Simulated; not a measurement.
# MgHCl (SMILES [MgH][Cl]) at 6 levels

Aim: a comparison of 6 runs (BLYP/STO-3G, PBE/STO-3G, MP2/STO-3G, CCSDT/STO-3G, CCSDTQ/STO-3G, UCCSD(T)/STO-3G) of MgHCl. 

Program for the calculation: unnamed code.

51 further runs of the same task are left out: 6 that didn't finish, 45 set aside as unsound or not needed.

## (1) Starting point

The species is MgHCl (3 atoms), meant as a singlet with charge 0. SMILES: `[MgH][Cl]`. The Cl2–Mg1 distance was set to 4.374 Å, away from the relaxed value. At this shape a bond of the SMILES string is far longer than usual.

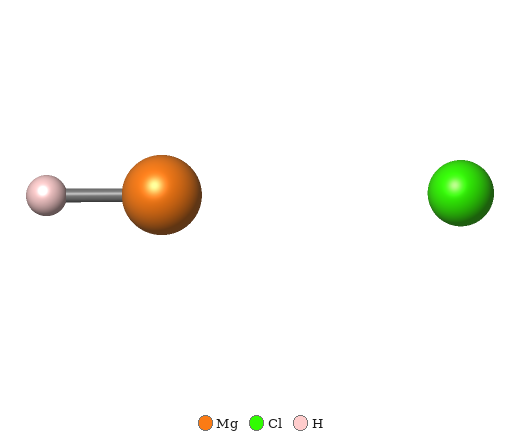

The structure, seen from a chosen angle (magnesium orange, chlorine green, hydrogen pink).

## (2) A single-point energy at BLYP/STO-3G (run 1)

The input, input.yaml:

```yaml
crystal:
  periodic: [false, false, false]
  atoms:
    - {symbol: Mg, position_ang: [-2.066484, 0.261498, -1.102692]}
    - {symbol: Cl, position_ang: [1.766500, -0.265500, 0.937500]}
    - {symbol: H, position_ang: [-3.543984, 0.466198, -1.888292]}
basis:
  gaussian: {orbitals: STO-3G}
hamiltonian: {xc: {name: BLYP}}
accuracy: high
```

Command:

```
dft run input.yaml --threads 1 --pin off --max-ram 2610MiB --events-out events.jsonl --progress --plain --runs-dir runs
```

The program printed:

```text
Warning: RAYON_NUM_THREADS=1 ignored (pool sized by the plan → 1); use --threads N
Functional definition: BLYP
  name "BLYP"
  parameter beta = 0.0042
  parameter a = 0.04918
  parameter b = 0.132
  parameter c = 0.2533
  parameter d = 0.349
  exchange = b88_x(beta = beta)
  correlation = lyp_c(a = a, b = b, c = c, d = d)
283 factors; integrals over basis functions are off by at most 5.7e-8 eV
mean field evaluation 1: about -17768.8273 eV, gradient 2.7e1 eV
mean field evaluation 2: about -17466.8027 eV, gradient 6.0e1 eV
mean field evaluation 4: about -17770.9790 eV, gradient 1.1e1 eV
mean field evaluation 8: about -17771.0989 eV, gradient 1.5e1 eV
mean field evaluation 16: about -17773.2353 eV, gradient 1.3e-8 eV
mean field -17773.23531277 eV, -653.1543506128 hartree, gradient 2.0e-8 eV, S^2 0.000000; 1 other end points of the search recorded, 0 dependent functions left out
reference -17773.23535399 eV, -653.1543521275 hartree; 15, 15 occupied and 4, 4 virtual orbitals, 283 factors
Total energy: -17773.23535399 eV, -653.1543521275 hartree
```

Run time: 1.1 s. Hardware: 1 thread of Arm Neoverse V1, shared host; peak memory 0.091 GiB.

## (3) The energy at PBE/STO-3G (run 2)

The input, input.yaml:

```yaml
crystal:
  periodic: [false, false, false]
  atoms:
    - symbol: Mg
      position_ang: [-2.066484, 0.261498, -1.102692]
    - symbol: Cl
      position_ang: [1.766500, -0.265500, 0.937500]
    - symbol: H
      position_ang: [-3.543984, 0.466198, -1.888292]
basis:
  gaussian:
    orbitals: STO-3G
magnetization:
  spin_polarized: false
hamiltonian:
  xc: pbe
accuracy: high
```

Command:

```
dft run input.yaml --threads 1 --pin off --max-ram 2610MiB --events-out events.jsonl --progress --plain --runs-dir runs
```

The program printed:

```text
Warning: RAYON_NUM_THREADS=1 ignored (pool sized by the plan → 1); use --threads N
Functional definition: PBE
  name "PBE"
  parameter kappa = 0.804
  parameter beta = 0.06672455060314922
  exchange = pbe_x(kappa = kappa, mu = beta*pi^2/3)
  correlation = pbe_c(beta = beta)
283 factors; integrals over basis functions are off by at most 5.7e-8 eV
mean field evaluation 1: about -17761.7848 eV, gradient 2.6e1 eV
mean field evaluation 2: about -17459.8500 eV, gradient 5.9e1 eV
mean field evaluation 4: about -17763.8051 eV, gradient 1.1e1 eV
mean field evaluation 8: about -17763.9055 eV, gradient 1.5e1 eV
mean field evaluation 16: about -17765.8584 eV, gradient 6.5e-9 eV
mean field -17765.85839397 eV, -652.8832538472 hartree, gradient 1.3e-8 eV, S^2 0.000000; 1 other end points of the search recorded, 0 dependent functions left out
reference -17765.85839593 eV, -652.8832539192 hartree; 15, 15 occupied and 4, 4 virtual orbitals, 283 factors
Total energy: -17765.85839593 eV, -652.8832539192 hartree
```

Wall time 1.2 s (1 thread of Arm Neoverse V1, shared host); peak memory 0.091 GiB.

Runs 3 to 5 aren't shown in full; the table further down has their settings and results.

## (4) The energy at UCCSD(T)/STO-3G (run 6)

The input, job.yaml:

```yaml
crystal:
  periodic: [false, false, false]
  atoms:
    - {symbol: Mg, position_ang: [-2.066484, 0.261498, -1.102692]}
    - {symbol: Cl, position_ang: [1.766500, -0.265500, 0.937500]}
    - {symbol: H, position_ang: [-3.543984, 0.466198, -1.888292]}
basis:
  gaussian:
    orbitals: STO-3G
scf:
  omitted_lower_state_checks: [cluster_reference, increment]
correlation:
  method: ccsd_t
  frozen_orbitals: {Cl: 5, H: 0, Mg: 1}
magnetization:
  spin_polarized: true
  initial_magnetization: 0
accuracy: high
```

Command:

```
dft run job.yaml --threads 1 --pin off --max-ram 2610MiB --events-out events.jsonl --progress --plain --runs-dir runs
```

The program printed, cut to the lines that bear on the results:

```text
Warning: RAYON_NUM_THREADS=1 ignored (pool sized by the plan → 1); use --threads N
Functional definition: HF
  name "HF"
[...]
283 factors; integrals over basis functions are off by at most 5.7e-8 eV
[...]
mean field -17745.16763092 eV, -652.1228823296 hartree, gradient 2.0e-8 eV, S^2 0.000000; 11 other end points of the search recorded, 0 dependent functions left out
6 core orbitals not correlated: weight in the atoms' cores, before any rotation towards them, 1.000 or more for the frozen orbitals, at most 0.000 for the correlated occupied ones
reference -17745.16763092 eV, -652.1228823296 hartree; 9, 9 occupied and 4, 4 virtual orbitals, 283 factors
second order -0.95371141 eV of doubles, -0.00000000 eV of singles
cycle   1  -1.06845228 eV  change   -1.1e-1 eV  update   8.6e-2
[...]
cycle  30  -1.23022204 eV  change  -2.1e-11 eV  update   1.7e-9
perturbative correction -0.02661837 eV, -0.0009782071 hartree
Total energy: -17746.42447133 eV, -652.1690703628 hartree
Checks for a lower state left out: cluster_reference, increment
```

Run time: 0.6 s. Hardware: 1 thread of Arm Neoverse V1, shared host.

## (5) All runs side by side

```
run            level  frozen core orbitals  energy (Eh)  wall time
  1      BLYP/STO-3G                     –  -653.154352      1.1 s
  2       PBE/STO-3G                     –  -652.883254      1.2 s
  3       MP2/STO-3G                     6  -652.157931      0.1 s
  4     CCSDT/STO-3G                     6  -652.169037     0.58 s
  5    CCSDTQ/STO-3G                     6  -652.169053       20 s
  6  UCCSD(T)/STO-3G                     6  -652.169070      0.6 s
```

## (6) Outcome

| quantity | value |
| --- | --- |
| run 6: total energy | -652.16907 Eh |
| run 6: correlation energy (6 core orbitals frozen) | -46.2 mEh |
| run 6: (T) correction | -0.98 mEh |
| run 6: T1 diagnostic | 0.018 |

In words: Totals of different functionals can't be ranked against each other. In runs 1, 2, 3, 4, 5, 6 the basis is minimal, so the values are rough. All runs together took 24 s, the longest 20 s.
